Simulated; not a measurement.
# Run report: SiN$_{2}$H$_{4}$F, geometry relaxation

System: SiN$_{2}$H$_{4}$F, multiplicity 2.
Method: PBE0/def2-SVP, UKS.

The geometry comes from this level: PBE0-D4/def2-TZVP. Figures and captions count atoms from 1; the log counts them from 0 in places.

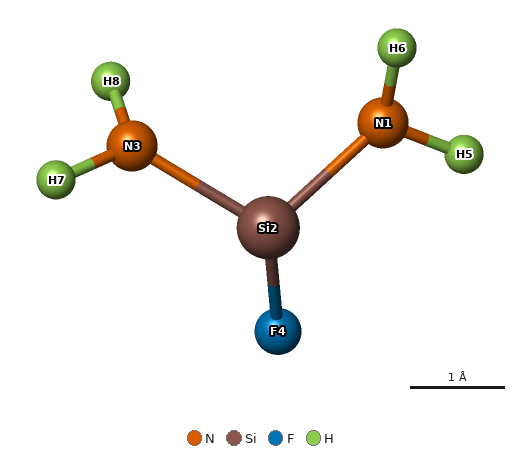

**Figure 1.** The starting structure (ball-and-stick view, seen at a tilt; atoms are numbered from 1 in the order of the input). Bond lengths as drawn: F–Si 1.61 Å, H–N 1.01 Å and N–Si 1.70 to 1.71 Å.

## Input file
```yaml
crystal:
  periodic: [false, false, false]
  atoms:
    - {symbol: "N", position_ang: [-0.814900, 1.031500, -0.359900]}
    - {symbol: Si, position_ang: [0.517200, -0.020700, -0.581300]}
    - {symbol: N, position_ang: [0.780300, -0.793300, 0.910700]}
    - {symbol: F, position_ang: [0.045300, -0.971200, -1.794000]}
    - {symbol: H, position_ang: [-1.331700, 1.348900, -1.165000]}
    - {symbol: H, position_ang: [-0.763800, 1.744700, 0.350200]}
    - {symbol: H, position_ang: [1.648600, -1.254800, 1.120500]}
    - {symbol: H, position_ang: [0.011100, -1.142300, 1.463200]}
basis:
  gaussian: {orbitals: def2-SVP}
magnetization: {spin_polarized: true, initial_magnetization: 1}
hamiltonian: {xc: pbe0}
relax: {}
```

Machine: 1 thread of Arm Neoverse V1, 24 GiB of memory available, shared host.

Launch command:
```bash
dft run run.yaml --threads 1 --pin off --max-ram 3480MiB --events-out events.jsonl --progress --plain --runs-dir runs
```

## Log
```
The last accepted step is kept in runs//last_step.txt (removed where the run ends without a failure and the disk answers)
Functional definition: PBE0
  name "PBE0"
  parameter a = 0.25
  parameter kappa = 0.804
  parameter beta = 0.06672455060314922
  exchange = (1 - a)*pbe_x(kappa = kappa, mu = beta*pi^2/3) + a*exact_x
  correlation = pbe_c(beta = beta)
845 factors; integrals over basis functions are off by at most 3.3e-4 eV
mean field evaluation 1: about -13615.4232 eV, gradient 5.0e1 eV
mean field evaluation 2: about -13605.4862 eV, gradient 6.7e1 eV
mean field evaluation 4: about -13625.1033 eV, gradient 3.5e0 eV
mean field evaluation 8: about -13625.1588 eV, gradient 3.4e-2 eV
mean field evaluation 16: about -13625.1588 eV, gradient 3.4e-5 eV
mean field -13625.15880857 eV, -500.7153507506 hartree, gradient 3.4e-5 eV, S^2 0.751676; 0 other end points of the search recorded, 0 dependent functions left out
the calculation of the forces begins
reference -13625.15883404 eV, -500.7153516865 hartree; 21, 20 occupied and 59, 60 virtual orbitals, 845 factors
relax step   1: F+E_penalty+E_count = -13625.15880857 eV  Δ(F+E_penalty+E_count) = +0.000e0 eV  max|allowed force component| = 7.199e-1 eV/Å  Δτ_max = 0.0000 Å  (28 SCF iters, accepted)
these checks for a lower state are left out or cut short: starts, cluster_reference, orbital_swaps, neighbouring_geometries, increment
845 factors; integrals over basis functions are off by at most 3.3e-4 eV
mean field -13625.17556504 eV, -500.7159665396 hartree, gradient 6.9e-5 eV, S^2 0.751730; 0 other end points of the search recorded, 0 dependent functions left out
the calculation of the forces begins
reference -13625.17559053 eV, -500.7159674764 hartree; 21, 20 occupied and 59, 60 virtual orbitals, 845 factors
relax step   2: F+E_penalty+E_count = -13625.17556504 eV  Δ(F+E_penalty+E_count) = -1.676e-2 eV  max|allowed force component| = 4.136e-1 eV/Å  Δτ_max = 0.0120 Å  (29 SCF iters, accepted)
these checks for a lower state are left out or cut short: starts, cluster_reference, orbital_swaps, neighbouring_geometries, increment
845 factors; integrals over basis functions are off by at most 3.3e-4 eV
mean field -13625.18190936 eV, -500.7161996890 hartree, gradient 7.3e-5 eV, S^2 0.751791; 0 other end points of the search recorded, 0 dependent functions left out
the calculation of the forces begins
reference -13625.18193479 eV, -500.7162006233 hartree; 21, 20 occupied and 59, 60 virtual orbitals, 845 factors
relax step   3: F+E_penalty+E_count = -13625.18190936 eV  Δ(F+E_penalty+E_count) = -6.344e-3 eV  max|allowed force component| = 2.867e-2 eV/Å  Δτ_max = 0.0126 Å  (29 SCF iters, accepted)
these checks for a lower state are left out or cut short: starts, cluster_reference, orbital_swaps, neighbouring_geometries, increment
845 factors; integrals over basis functions are off by at most 3.4e-4 eV
mean field evaluation 32: about -13625.1819 eV, gradient 1.1e-5 eV
mean field -13625.18185514 eV, -500.7161976965 hartree, gradient 1.1e-5 eV, S^2 0.751788; 0 other end points of the search recorded, 0 dependent functions left out
the calculation of the forces begins
reference -13625.18188055 eV, -500.7161986303 hartree; 21, 20 occupied and 59, 60 virtual orbitals, 845 factors
relax step   4: F+E_penalty+E_count = -13625.18185514 eV  Δ(F+E_penalty+E_count) = +5.422e-5 eV  max|allowed force component| = 6.050e-2 eV/Å  Δτ_max = 0.0142 Å  (27 SCF iters, rejected (line search))
these checks for a lower state are left out or cut short: starts, cluster_reference, orbital_swaps, neighbouring_geometries, increment
845 factors; integrals over basis functions are off by at most 3.4e-4 eV
mean field -13625.18209559 eV, -500.7162065327 hartree, gradient 1.9e-5 eV, S^2 0.751795; 0 other end points of the search recorded, 0 dependent functions left out
the calculation of the forces begins
reference -13625.18212100 eV, -500.7162074666 hartree; 21, 20 occupied and 59, 60 virtual orbitals, 845 factors
relax step   5: F+E_penalty+E_count = -13625.18209559 eV  Δ(F+E_penalty+E_count) = -1.862e-4 eV  max|allowed force component| = 1.149e-2 eV/Å  Δτ_max = 0.0068 Å  (26 SCF iters, accepted)
these checks for a lower state are left out or cut short: starts, cluster_reference, orbital_swaps, neighbouring_geometries, increment
845 factors; integrals over basis functions are off by at most 3.4e-4 eV
mean field -13625.18209163 eV, -500.7162063872 hartree, gradient 2.3e-5 eV, S^2 0.751791; 0 other end points of the search recorded, 0 dependent functions left out
the calculation of the forces begins
reference -13625.18211705 eV, -500.7162073213 hartree; 21, 20 occupied and 59, 60 virtual orbitals, 845 factors
relax step   6: F+E_penalty+E_count = -13625.18209163 eV  Δ(F+E_penalty+E_count) = +3.961e-6 eV  max|allowed force component| = 2.540e-2 eV/Å  Δτ_max = 0.0043 Å  (25 SCF iters, rejected (line search))
these checks for a lower state are left out or cut short: starts, cluster_reference, orbital_swaps, neighbouring_geometries, increment
845 factors; integrals over basis functions are off by at most 3.4e-4 eV
mean field -13625.18214611 eV, -500.7162083894 hartree, gradient 1.6e-5 eV, S^2 0.751796; 0 other end points of the search recorded, 0 dependent functions left out
the calculation of the forces begins
reference -13625.18217152 eV, -500.7162093233 hartree; 21, 20 occupied and 59, 60 virtual orbitals, 845 factors
relax step   7: F+E_penalty+E_count = -13625.18214611 eV  Δ(F+E_penalty+E_count) = -5.052e-5 eV  max|allowed force component| = 4.870e-3 eV/Å  Δτ_max = 0.0021 Å  (25 SCF iters, accepted)
845 factors; integrals over basis functions are off by at most 3.4e-4 eV
mean field evaluation 64: about -13625.1821 eV, gradient 1.9e-3 eV
```

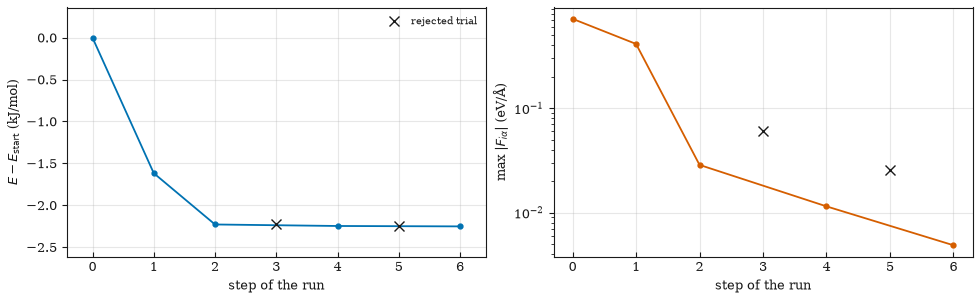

**Figure 2.** Progress of the relaxation, step by step (the first geometry is step 0 here and step 1 in the log).

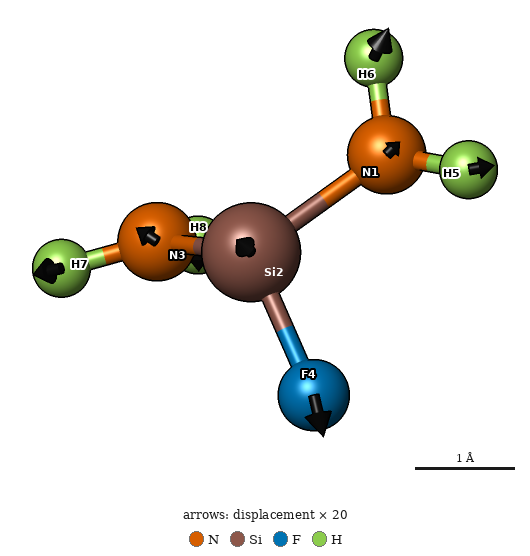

**Figure 3.** The starting structure with the displacements as black arrows, magnified 20 times (ball-and-stick view, seen at a tilt). The two geometries are laid on each other by the best rigid fit. The largest move after the best rigid fit is that of F4, 0.022 Å. By element the largest moves are F 0.022 Å, H 0.020 Å, Si 0.014 Å, N 0.014 Å. Among the contacts that change: Si2–F4 1.611 → 1.641 Å, N1–Si2 1.712 → 1.725 Å, Si2–N3 1.701 → 1.714 Å, N3–H8 1.009 → 1.016 Å. Over 6 geometry steps the energy falls by 2.25 kJ/mol. Largest force component: 0.72 eV/Å at the start, 0.0049 eV/Å at the end. The line search rejected the trial steps at points 3, 5 (counted from 0) and went back. (Atoms are counted from 1 in the order of the input.)

```
mean field -13625.18214611 eV, -500.7162083894 hartree, gradient 1.6e-5 eV, S^2 0.751796; 1 other end points of the search recorded, 0 dependent functions left out
the calculation of the forces begins
reference -13625.18217152 eV, -500.7162093233 hartree; 21, 20 occupied and 59, 60 virtual orbitals, 845 factors
Total energy: -13625.18217152 eV, -500.7162093233 hartree
Atom 0 at    -0.821700     1.038225    -0.357624 Å, force    -0.003944    -0.001758     0.002029 eV/Å
Atom 1 at     0.528234    -0.012575    -0.582602 Å, force    -0.001691    -0.001000     0.000547 eV/Å
Atom 2 at     0.788502    -0.791606     0.921599 Å, force     0.004870     0.004204     0.002969 eV/Å
Atom 3 at     0.041704    -0.987034    -1.809458 Å, force    -0.000205     0.001100     0.000829 eV/Å
Atom 4 at    -1.343888     1.353843    -1.168231 Å, force     0.002454    -0.000973    -0.001292 eV/Å
Atom 5 at    -0.766696     1.763987     0.348706 Å, force     0.001312     0.001455    -0.000771 eV/Å
Atom 6 at     1.657812    -1.265620     1.131646 Å, force    -0.000324    -0.001981    -0.001467 eV/Å
Atom 7 at     0.008133    -1.156420     1.460362 Å, force    -0.002472    -0.001047    -0.002845 eV/Å
Dipole moment:    -0.025643     0.225823     0.368701 e Å
```

## Trajectory as extended XYZ (Å, eV, eV/Å), 7 frames, from step=1 to step=7
```
8
Properties=species:S:1:pos:R:3:forces:R:3 step=1 energy=-13625.15881
N    -0.8149    1.0315   -0.3599   -0.1505  -0.0632   0.0835
Si    0.5172   -0.0207   -0.5813    0.5471   0.5326   0.3059
N     0.7803   -0.7933    0.9107    0.0235   0.0534   0.1004
F     0.0453   -0.9712   -1.7940   -0.2867  -0.5843  -0.7199
H    -1.3317    1.3489   -1.1650   -0.1674   0.1025  -0.2271
H    -0.7638    1.7447    0.3502    0.0008   0.2146   0.2010
H     1.6486   -1.2548    1.1205    0.2652  -0.1452   0.0838
H     0.0111   -1.1423    1.4632   -0.2320  -0.1103   0.1724
8
Properties=species:S:1:pos:R:3:forces:R:3 step=2 energy=-13625.17556
N    -0.8158    1.0358   -0.3605   -0.1199   0.0326   0.0327
Si    0.5223   -0.0191   -0.5845    0.3010   0.3186   0.2209
N     0.7829   -0.7962    0.9131    0.0255  -0.0322   0.1135
F     0.0447   -0.9776   -1.8041   -0.1721  -0.3357  -0.4136
H    -1.3401    1.3523   -1.1675   -0.0360   0.0288  -0.0449
H    -0.7658    1.7528    0.3528    0.0000   0.0517   0.0366
H     1.6554   -1.2590    1.1279    0.0492  -0.0357   0.0225
H     0.0086   -1.1463    1.4672   -0.0476  -0.0279   0.0322
8
Properties=species:S:1:pos:R:3:forces:R:3 step=3 energy=-13625.18191
N    -0.8181    1.0391   -0.3593   -0.0164  -0.0111   0.0008
Si    0.5287   -0.0147   -0.5852    0.0108   0.0186   0.0287
N     0.7862   -0.7964    0.9176    0.0119   0.0088   0.0094
F     0.0426   -0.9852   -1.8140   -0.0129  -0.0161  -0.0214
H    -1.3456    1.3537   -1.1666    0.0035   0.0015  -0.0073
H    -0.7675    1.7605    0.3514    0.0069   0.0060   0.0019
H     1.6575   -1.2633    1.1340    0.0032  -0.0070  -0.0021
H     0.0083   -1.1508    1.4665   -0.0069  -0.0007  -0.0101
8
Properties=species:S:1:pos:R:3:forces:R:3 step=4 energy=-13625.18186 accepted=F
N    -0.8217    1.0416   -0.3597   -0.0029  -0.0304   0.0139
Si    0.5253   -0.0136   -0.5820    0.0463   0.0378   0.0286
N     0.7883   -0.7934    0.9215    0.0159   0.0467  -0.0323
F     0.0435   -0.9906   -1.8064   -0.0304  -0.0221  -0.0354
H    -1.3460    1.3583   -1.1681    0.0012  -0.0036  -0.0181
H    -0.7667    1.7659    0.3478    0.0054   0.0068   0.0102
H     1.6589   -1.2632    1.1331    0.0250  -0.0097  -0.0057
H     0.0104   -1.1622    1.4582   -0.0605  -0.0255   0.0388
8
Properties=species:S:1:pos:R:3:forces:R:3 step=5 energy=-13625.18210
N    -0.8206    1.0389   -0.3585   -0.0094  -0.0008   0.0079
Si    0.5284   -0.0128   -0.5831    0.0020  -0.0048  -0.0008
N     0.7879   -0.7932    0.9203    0.0115   0.0099   0.0043
F     0.0421   -0.9872   -1.8100   -0.0018   0.0019  -0.0021
H    -1.3450    1.3544   -1.1677    0.0043  -0.0023  -0.0051
H    -0.7669    1.7632    0.3493    0.0027   0.0018  -0.0004
H     1.6578   -1.2650    1.1326    0.0020  -0.0023  -0.0035
H     0.0084   -1.1555    1.4615   -0.0113  -0.0035  -0.0003
8
Properties=species:S:1:pos:R:3:forces:R:3 step=6 energy=-13625.18209 accepted=F
N    -0.8226    1.0390   -0.3575    0.0044  -0.0254  -0.0027
Si    0.5263   -0.0138   -0.5813    0.0138   0.0171   0.0071
N     0.7888   -0.7923    0.9232   -0.0157   0.0091  -0.0133
F     0.0413   -0.9853   -1.8111   -0.0061  -0.0042   0.0092
H    -1.3416    1.3538   -1.1703   -0.0055   0.0043  -0.0041
H    -0.7685    1.7655    0.3478    0.0037   0.0068   0.0051
H     1.6588   -1.2663    1.1301    0.0031  -0.0063   0.0025
H     0.0097   -1.1578    1.4635    0.0023  -0.0014  -0.0039
8
Properties=species:S:1:pos:R:3:forces:R:3 step=7 energy=-13625.18215
N    -0.8217    1.0382   -0.3576   -0.0039  -0.0018   0.0020
Si    0.5282   -0.0126   -0.5826   -0.0017  -0.0010   0.0005
N     0.7885   -0.7916    0.9216    0.0049   0.0042   0.0030
F     0.0417   -0.9870   -1.8095   -0.0002   0.0011   0.0008
H    -1.3439    1.3538   -1.1682    0.0025  -0.0010  -0.0013
H    -0.7667    1.7640    0.3487    0.0013   0.0015  -0.0008
H     1.6578   -1.2656    1.1316   -0.0003  -0.0020  -0.0015
H     0.0081   -1.1564    1.4604   -0.0025  -0.0010  -0.0028
```

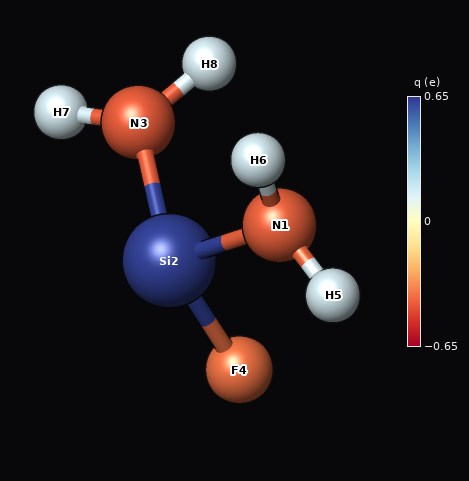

**Figure 4.** Mulliken charges, as the colour of each atom (ball-and-stick view, seen at an oblique angle; atoms are numbered from 1 in the order of the input). By element: N −0.41 to −0.40, Si +0.62, F −0.37 and H +0.14 to +0.15 e.

## Key numbers

```json
{"quantity": "outcome", "value": "converged"}
{"quantity": "total energy", "value": "−500.716209 hartree"}
{"quantity": "basis functions", "value": "80"}
{"quantity": "largest force", "value": "0.007 eV/Å"}
{"quantity": "⟨S²⟩", "value": "0.752"}
{"quantity": "SCF solution under orbital rotations", "value": "stable"}
{"quantity": "dipole moment", "value": "2.08 D"}
{"quantity": "wall time", "value": "36 s"}
{"quantity": "peak memory", "value": "0.2 GiB"}
```
